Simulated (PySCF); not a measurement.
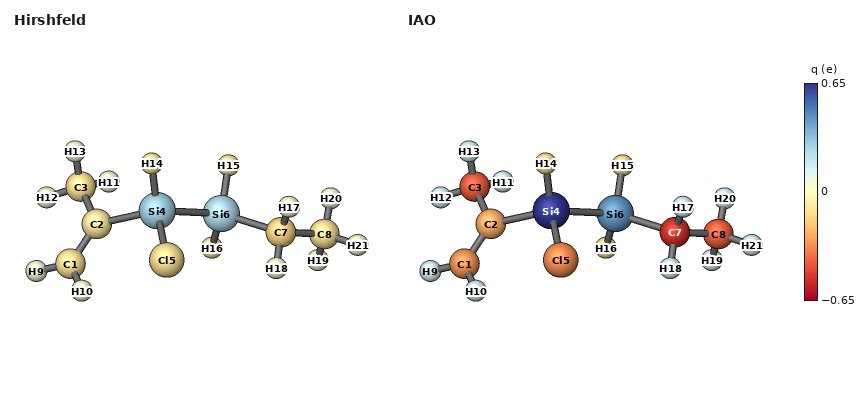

Atomic charges of one calculation by 2 schemes, on one colour scale. The computed structure is the end point of a GFN2-xTB optimisation. No frequency run is at hand to confirm it as a minimum. Level of theory: PBE0/pcSseg-1 (PySCF 2.14.0).

Question. Which scheme gives the most polar picture (largest mean size of the charges)?

Answer. The IAO charges are the largest in size here.

Question. On which atom do the schemes disagree most?

Answer. On Si4 (from 0.27 to 0.64 e); C7 (from −0.51 to −0.15 e).

List the charges (e), one line for each set of equivalent atoms.

| atom | Hirshfeld | IAO |
| --- | --- | --- |
| C1 | −0.10 | −0.30 |
| C2 | −0.09 | −0.25 |
| C3 | −0.12 | −0.42 |
| Si4 | 0.27 | 0.64 |
| Cl5 | −0.12 | −0.32 |
| Si6 | 0.24 | 0.43 |
| C7 | −0.15 | −0.51 |
| C8 | −0.11 | −0.41 |
| H9 | 0.05 | 0.14 |
| H10 | 0.03 | 0.15 |
| H11 | 0.04 | 0.14 |
| H12 | 0.05 | 0.15 |
| H13 | 0.05 | 0.15 |
| H14 | −0.08 | −0.11 |
| H15 | −0.08 | −0.11 |
| H16 | −0.08 | −0.10 |
| H17 | 0.04 | 0.15 |
| H18 | 0.04 | 0.15 |
| H19 | 0.04 | 0.14 |
| H20 | 0.04 | 0.14 |
| H21 | 0.04 | 0.14 |

The geometry is semi-empirical. Around Si such bond lengths and angles can be off by a tenth of an ångström or more and by several degrees, and values that hang on the shape move with them.

Cost: the PBE0/pcSseg-1 NMR shielding run behind this (21 atoms in its input) took 2.9 min on one thread of Intel Xeon at 2.5 GHz, with a peak memory of 1.1 GiB. The host was shared with other jobs.
